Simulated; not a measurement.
Single-point calculation of As

System: As (2 atoms in the cell).
Method: DFT, PBEsol, all-electron LAPW, scalar-relativistic, no spin polarisation.

Figures and captions count atoms from 1; the log counts them from 0 in places.

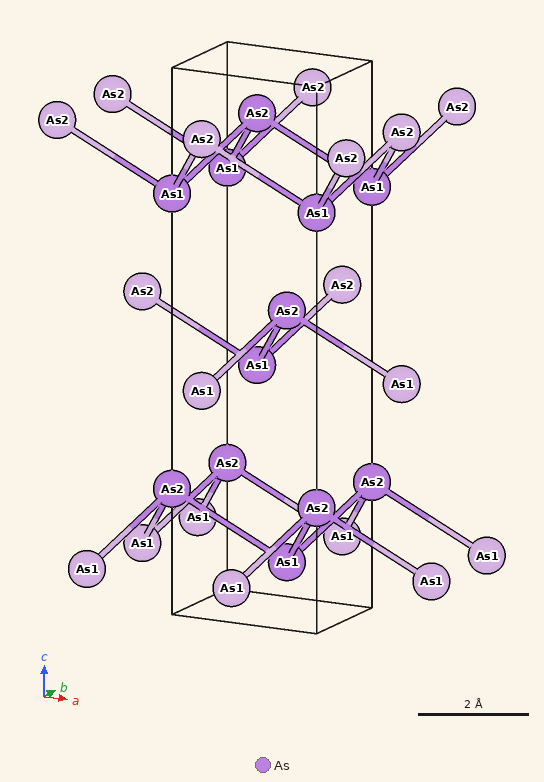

Fig. 1: The input geometry (ball-and-stick view of the cell 3 times as large as that of the calculation, set on its symmetry axes, seen slightly off an axis; neighbours outside the cell are drawn fainter; atoms are numbered from 1 in the order of the input).

Input
```yaml
crystal:
  lattice:
    - [1.8909270794, 1.0917272583, 3.3680264293]
    - [-1.8909270794, 1.0917272583, 3.3680264293]
    - [0.0, -2.1834545166, 3.3680264293]
  atoms:
    - { symbol: As, position: [0.7698836697, 0.7698836697, 0.7698836697] }
    - { symbol: As, position: [0.2301163303, 0.2301163303, 0.2301163303] }
kpoints:
  mp_grid: { grid: [11, 11, 11] }
scf:
  occupations: { method: fermi_dirac, width: 0.05 }
hamiltonian:
  xc: pbesol
  pseudopotentials: { kind: all_electron, lapw: { basis_error: 0.0005 } }
output:
  forces: true
  stress: true
  eigenvalues: true
```

Run on 1 thread of Intel Xeon (Granite Rapids), 64 GiB of memory available, shared host.

Command:
```bash
dft run input.yaml --threads 1 --pin off --max-ram 3072MiB --backend cpu --events-out ev --progress --plain --runs-dir out
```

Log
```
LAPW: plane waves up to 8.977 Å⁻¹, error target 5.0e-4 eV per atom; small_component_spin mean_spin; As in spheres of 1.266 Å, 23 of its electrons in bands, Dirac shells [] (how accurate: hamiltonian.pseudopotentials.lapw.basis_error, Limitations)
Engine: dft, x86_64-unknown-linux-gnu
Pseudopotentials: kind: all_electron
Pseudopotential: As, LAPW, valence charge 23, lapw/all_electron/scalar/gaussian/As, Koelling and Harmon's equation, gaussian nucleus
Functional definition: PBEsol
  exchange = pbesol_x
  correlation = pbesol_c
Crystal: 2 atoms, lattice volume = 41.717 Å³
Basis set: ecut = 307.0264751412789 eV, 519 PW (Γ), exchange–correlation at level 2
Bands: 28, of which v1, the nominal top of the filled ones, is band 23 counted from 1 (22 counted from 0)
Symmetry: 12 space group operations
Space group: R-3m (ITA 166), of the structure as read, at distance tolerance 3.5e-5 Å
k-points: 146 of 1331
Non-local potential: As, projectors of the file, none
Initial density: superposition of atomic densities (chi_scale 0.1, normalization cell)
Initial wavefunctions: plane waves of lowest kinetic energy (no species holds an atomic orbital)
Functional: x = pbesol(κ = 0.804, μ = 0.12345679012345678), c = pbesol(β = 0.046)
iter 1 solved again at ethr=2.13e-4 eV; its pass at ethr=1.00e-1 eV (dr2=9.82e-2 eV) is discarded
SCF iter   1: F=—  HF=-122961.686353 eV  |F-HF|=—  |Δ(HF+E_count)|=         —  Δρ=1.84e-2  dr2=9.89e-2  ethr=2.13e-4  ⟨swp⟩=3.0  Hψ=26671  notcnv=0
preconditioner: auto → none  [insulator: Δε(μ)=0.253 eV  Ē_g=11.343 eV  σ=0.050 eV  W_gap=0.85  n_scr=14 (ndim 8)  ℏωp=18.2 eV  f_vac=0.015  D(μ)=0.05/eV (n_scr^D=0)  ε∞_Penn≈3.6]
SCF iter   2: F=—  HF=-122961.668127 eV  |F-HF|=—  |Δ(HF+E_count)|=   1.82e-2  Δρ=8.72e-3  dr2=2.24e-2  ethr=2.13e-4  ⟨swp⟩=2.0  Hψ=11860  notcnv=0
iter 3 solved again at ethr=2.80e-7 eV; its pass at ethr=4.86e-5 eV (dr2=1.29e-4 eV) is discarded
SCF iter   3: F=—  HF=-122961.664979 eV  |F-HF|=—  |Δ(HF+E_count)|=   3.15e-3  Δρ=5.26e-4  dr2=1.30e-4  ethr=2.80e-7  ⟨swp⟩=2.0  Hψ=20260  notcnv=0
SCF iter   4: F=—  HF=-122961.664576 eV  |F-HF|=—  |Δ(HF+E_count)|=         —  Δρ=1.40e-4  dr2=4.61e-6  ethr=2.80e-7  ⟨swp⟩=2.5  Hψ=11991  notcnv=0
the basis was enlarged: its passes take 264.1 KiB over the memory plan, 1 of 1 planned eigensolver slots
SCF iter   5: F=—  HF=-122961.664519 eV  |F-HF|=—  |Δ(HF+E_count)|=   5.63e-5  Δρ=7.57e-5  dr2=3.07e-6  ethr=1.00e-8  ⟨swp⟩=3.0  Hψ=12379  notcnv=0
SCF iter   6: F=—  HF=-122961.664517 eV  |F-HF|=—  |Δ(HF+E_count)|=   2.37e-6  Δρ=2.40e-5  dr2=5.30e-7  ethr=6.67e-9  ⟨swp⟩=3.0  Hψ=12330  notcnv=0
SCF iter   7: F=-122961.664517 eV  HF=-122961.664517 eV  |F-HF|=4.48e-8  |Δ(HF+E_count)|=   2.90e-7  Δρ=4.11e-6  dr2=3.70e-9  ethr=1.15e-9  ⟨swp⟩=2.7  Hψ=11970  notcnv=0
SCF 1 converged in 7 iterations: F = -122961.664517 eV  dr2 = 3.70e-9
```

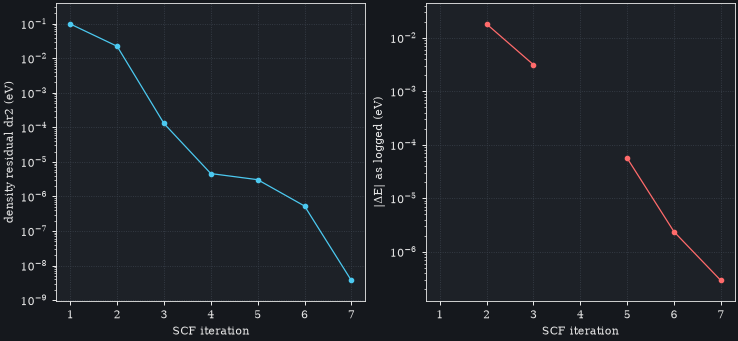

Fig. 2: Convergence of the self-consistent field: density residual dr2 and size of the energy change against the SCF iteration. The residual falls at every step.

```
SCF converged after 7 iterations
Free energy (F): -122961.664517 eV
Harris-Foulkes:  -122961.664517 eV  (|F-HF|=4.48e-8)
Internal energy: -122961.663909 eV  (E = F + TS)
E sigma→0 (E₀):  -122961.664213 eV
Entropy (-TS):   -0.000607 eV (-0.304 meV/atom)
Fermi energy:    11.817131 eV
--- Per-component energies (eV) ---
  E_band       = -2538.402320
  E_kinetic    = 125692.945250
  E_xc         = -4475.984478
  E_electrostatic = -244178.624682  (all electrons and nuclei)
  E_smearing   = -0.000607  (= −TS)
  E_closure    = 0.000000  (closes the sum)
  E_atoms      = -122951.449291  (free atoms, spherical and without spin; not in F)
  Σ components = -122961.664517   (vs F -122961.664517, Δ=0.00e0)
  Basis errors (estimates in eV, not in F): energy 2.2e-4 per atom: plane waves 2.0e-4 (1.1e-4 summed), levels above the bands 5.3e-58, relativity 7.0e-9, radial functions 2.2e-5, core shells 4.5e-10; eigenvalues (radial functions only) 8.3e-7; not estimated: angular momenta, meshes, grids; target (lapw.basis_error) 5.0e-4; muffin-tin radii As 1.266 Å
--- Forces (eV/Å), atoms counted from 1 ---
  atom   1  As     0.00000000    -0.00000000     0.00068402
  atom   2  As     0.00000000     0.00000000    -0.00068402
  max |Σ_I F_I| component: 2.31e-18 eV/Å
--- Stress (GPa, compression-positive) ---
        0.011914      -0.000000       0.000000
       -0.000000       0.011914       0.000000
        0.000000       0.000000       0.010874
  P = ⅓ Tr σ = 0.0116 GPa (0.116 kbar)
--- Band table (eV; the first three rows and the last of 146) ---
  k-point 0: bands = ["-173.6652", "-173.6647", "-117.2348", "-117.2348", "-117.2325", "-117.2325", "-117.2113", "-117.2097", "-24.5509", "-24.5509", "-24.5055", "-24.5055", "-24.4801", "-24.4394", "-24.4394", "-24.4300", "-24.3946", "-24.3946", "-3.3918", "6.1806", "9.3797", "9.6919", "9.6919", "13.8541", "14.8839", "14.8839", "18.2520", "18.2520"]
  k-point 1: bands = ["-173.6652", "-173.6647", "-117.2348", "-117.2348", "-117.2325", "-117.2325", "-117.2112", "-117.2097", "-24.5496", "-24.5484", "-24.5046", "-24.5038", "-24.4792", "-24.4406", "-24.4399", "-24.4314", "-24.3968", "-24.3961", "-3.2796", "5.7146", "9.4034", "9.6358", "9.7919", "13.9384", "14.6251", "14.7006", "17.6743", "18.1899"]
  k-point 2: bands = ["-173.6652", "-173.6647", "-117.2348", "-117.2347", "-117.2327", "-117.2325", "-117.2111", "-117.2098", "-24.5457", "-24.5412", "-24.5020", "-24.4990", "-24.4766", "-24.4441", "-24.4416", "-24.4355", "-24.4031", "-24.4006", "-2.9449", "4.6170", "9.3184", "9.5009", "10.1251", "13.6723", "14.0920", "14.1716", "17.4025", "18.1276"]
  k-point 145: bands = ["-173.6652", "-173.6647", "-117.2347", "-117.2347", "-117.2326", "-117.2326", "-117.2111", "-117.2099", "-24.5319", "-24.5308", "-24.4975", "-24.4967", "-24.4721", "-24.4446", "-24.4438", "-24.4376", "-24.4168", "-24.4161", "-1.6244", "1.4453", "8.7030", "9.7159", "11.2468", "12.4587", "12.5687", "14.3912", "19.7417", "21.9478"]
```

Summary

- outcome: converged
- space group (tolerance 0.01 Å): R-3m (166)
- electrons in bands (core shells apart): 46
- free energy: −122961.6645 eV
- Fermi energy: 11.817 eV
- pressure: 0.01 GPa
- largest force (length of the vector): 0.001 eV/Å
- wall time: 21 s
- peak memory: 0.62 GiB
